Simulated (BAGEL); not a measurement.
**C2HF2S− (SMILES FC(F)=C[S-]): HF/STO-3G (density fitting with qzvpp-jkfit)**

What is the vertical ionisation energy of C2HF2S− at HF/STO-3G (density fitting with qzvpp-jkfit)? 

The results are computed with BAGEL 1.2.2.

1 further run of the same task is left out (set aside as unsound or not needed).

### 1 The structure to begin with

C2HF2S− has 6 atoms, charge -1, and is taken as a singlet. As SMILES, `FC(F)=C[S-]`. The coordinates come from a GFN2-xTB relaxation.

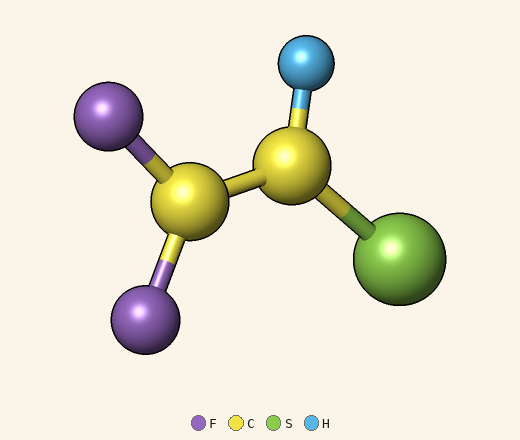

Viewed from a chosen angle; fluorine purple, carbon yellow, sulfur green, hydrogen blue.

### 2 A single-point energy at HF/STO-3G (density fitting with qzvpp-jkfit)

hf.json

```json
{ "bagel" : [

{
  "title" : "molecule",
  "basis" : "sto-3g",
  "df_basis" : "qzvpp-jkfit",
  "angstrom" : "true",
  "geometry" : [
    { "atom" : "F", "xyz" : [    0.348730,   -0.113050,    1.803540 ] },
    { "atom" : "C", "xyz" : [    0.053330,   -0.419530,    0.492190 ] },
    { "atom" : "F", "xyz" : [   -0.109400,   -1.762020,    0.414340 ] },
    { "atom" : "C", "xyz" : [   -0.038610,    0.501940,   -0.466340 ] },
    { "atom" : "S", "xyz" : [   -0.393510,    0.270300,   -2.110730 ] },
    { "atom" : "H", "xyz" : [    0.139470,    1.522360,   -0.133000 ] }
  ]
},
{ "title" : "hf", "charge" : -1 },
{ "title" : "print", "file" : "orbitals.molden", "orbitals" : "true" }

]}
```

Run with:

```sh
$ BAGEL_NUM_THREADS=1 BAGEL hf.json > hf.out
```

Standard output:

```text
* using 1 threads per process

  ===============================================================
  ===============================================================

  *** Geometry ***

  { "atom" : "F", "xyz" : [      0.659004,     -0.213634,      3.408197 ] },
  { "atom" : "C", "xyz" : [      0.100779,     -0.792797,      0.930104 ] },
  { "atom" : "F", "xyz" : [     -0.206736,     -3.329735,      0.782989 ] },
  { "atom" : "C", "xyz" : [     -0.072962,      0.948529,     -0.881255 ] },
  { "atom" : "S", "xyz" : [     -0.743626,      0.510793,     -3.988702 ] },
  { "atom" : "H", "xyz" : [      0.263560,      2.876843,     -0.251334 ] },

  Number of auxiliary basis functions:      450

  Since a DF basis is specified, we compute 2- and 3-index integrals:
    o Being stored without compression. Storage requirement is 0.003 GB

  Number of basis functions:       30
  Number of electrons      :       47

    * METHOD: MOLECULE                             0.12

  *** RHF ***

  === Nuclear Repulsion ===
   201.5930503640

      * DIIS with orbital gradients will be used.

  === RHF iteration (sto-3g) ===
      0       -664.27483222          0.02213153           0.02
      1       -664.41081033          0.00896582           0.02
      2       -664.43521854          0.00171297           0.02
      3       -664.43710587          0.00037241           0.02
      4       -664.43721558          0.00010454           0.02
      5       -664.43722375          0.00002741           0.02
      6       -664.43722407          0.00000821           0.02
      7       -664.43722412          0.00000303           0.02
      8       -664.43722412          0.00000085           0.02
      9       -664.43722412          0.00000037           0.02
     10       -664.43722412          0.00000010           0.02
     11       -664.43722412          0.00000004           0.02
     12       -664.43722412          0.00000001           0.02
     13       -664.43722412          0.00000000           0.02
    * SCF iteration converged.

    * Permanent dipole moment:
           (   -0.251193,     0.279181,    -1.405445) a.u.

    * METHOD: HF                                   0.33

    * METHOD: PRINT                                0.00

  ===============================================================
```

Run time: 0.62 s. Hardware: 1 thread of Arm Neoverse V2, shared host; peak memory 0.081 GiB.

### 3 Doublet neutral C2HF2S, same level

job.json

```json
{ "bagel" : [

{
  "title" : "molecule",
  "basis" : "sto-3g",
  "df_basis" : "qzvpp-jkfit",
  "angstrom" : "true",
  "geometry" : [
    { "atom" : "F", "xyz" : [    0.348730,   -0.113050,    1.803540 ] },
    { "atom" : "C", "xyz" : [    0.053330,   -0.419530,    0.492190 ] },
    { "atom" : "F", "xyz" : [   -0.109400,   -1.762020,    0.414340 ] },
    { "atom" : "C", "xyz" : [   -0.038610,    0.501940,   -0.466340 ] },
    { "atom" : "S", "xyz" : [   -0.393510,    0.270300,   -2.110730 ] },
    { "atom" : "H", "xyz" : [    0.139470,    1.522360,   -0.133000 ] }
  ]
},
{
  "title" : "uhf",
  "nopen" : 1
},
{
  "title" : "print",
  "file" : "orbitals.molden",
  "orbitals" : "true"
}

]}
```

Run with:

```sh
$ BAGEL_NUM_THREADS=1 BAGEL job.json > job.out
```

Standard output:

```text
* using 1 threads per process

  ===============================================================
  ===============================================================

  *** Geometry ***

  { "atom" : "F", "xyz" : [      0.659004,     -0.213634,      3.408197 ] },
  { "atom" : "C", "xyz" : [      0.100779,     -0.792797,      0.930104 ] },
  { "atom" : "F", "xyz" : [     -0.206736,     -3.329735,      0.782989 ] },
  { "atom" : "C", "xyz" : [     -0.072962,      0.948529,     -0.881255 ] },
  { "atom" : "S", "xyz" : [     -0.743626,      0.510793,     -3.988702 ] },
  { "atom" : "H", "xyz" : [      0.263560,      2.876843,     -0.251334 ] },

  Number of auxiliary basis functions:      450

  Since a DF basis is specified, we compute 2- and 3-index integrals:
    o Being stored without compression. Storage requirement is 0.003 GB

  Number of basis functions:       30
  Number of electrons      :       47

    * METHOD: MOLECULE                             0.12

  *** Open-shell HF ***

  === Nuclear Repulsion ===
   201.5930503640

      * DIIS with orbital gradients will be used.

  === UHF iteration (sto-3g) ===
      0       -664.29592206          0.05557933           0.04
      1       -664.48934673          0.03084524           0.04
      2       -664.56098741          0.01435298           0.04
      3       -664.58311555          0.00308837           0.04
      4       -664.59239642          0.00145490           0.04
      5       -664.59515280          0.00049750           0.04
      6       -664.59617606          0.00027153           0.04
      7       -664.59675431          0.00021613           0.04
      8       -664.59753255          0.00010177           0.04
      9       -664.59767087          0.00003351           0.04
     10       -664.59767456          0.00000698           0.04
     11       -664.59767491          0.00000241           0.04
     12       -664.59767497          0.00000142           0.04
     13       -664.59767506          0.00000083           0.04
     14       -664.59767509          0.00000037           0.04
     15       -664.59767509          0.00000019           0.04
     16       -664.59767509          0.00000011           0.04
     17       -664.59767509          0.00000009           0.04
     18       -664.59767509          0.00000009           0.04
     19       -664.59767509          0.00000007           0.04
     20       -664.59767509          0.00000004           0.04
     21       -664.59767509          0.00000002           0.04
     22       -664.59767509          0.00000001           0.04
    * SCF iteration converged.

    * S^2 (UHF) is 0.9983

    * Permanent dipole moment:
           (   -0.008370,    -0.255570,     0.099238) a.u.

    * METHOD: UHF                                  0.90

    * METHOD: PRINT                                0.00

  ===============================================================
```

It took 1.2 s on 1 thread of Arm Neoverse V2, shared host; peak memory 0.081 GiB.

### 4 Results

Level: HF/STO-3G (density fitting with qzvpp-jkfit).

| quantity | value |
| --- | --- |
| singlet C2HF2S−: total energy | -664.43722 Eh |
| singlet C2HF2S−: HOMO energy | 3.30 eV |
| singlet C2HF2S−: LUMO energy | 15.87 eV |
| singlet C2HF2S−: HOMO–LUMO gap (to an unbound level, set by the basis) | 12.58 eV |
| doublet neutral C2HF2S: total energy | -664.59768 Eh |
| doublet neutral C2HF2S: dipole moment | 0.70 D |
| doublet neutral C2HF2S: ⟨S²⟩ | 0.998 |
| vertical detachment energy (to the doublet neutral) | -4.366 eV |

**Reading.** The species is unbound against losing an electron at this level, by 4.37 eV (−421 kJ/mol); missing correlation or diffuse functions can give that sign where the real anion is bound. In a minimal basis such a difference can be off by several eV, whatever the method. The HOMO (singlet C2HF2S−) lies at positive energy, 3.30 eV: the electron is unbound at this level or held by a compact basis; values depend on the basis. ⟨S²⟩ (doublet neutral C2HF2S) is 1.00 where a pure doublet has 0.75: the reference is spin-contaminated.
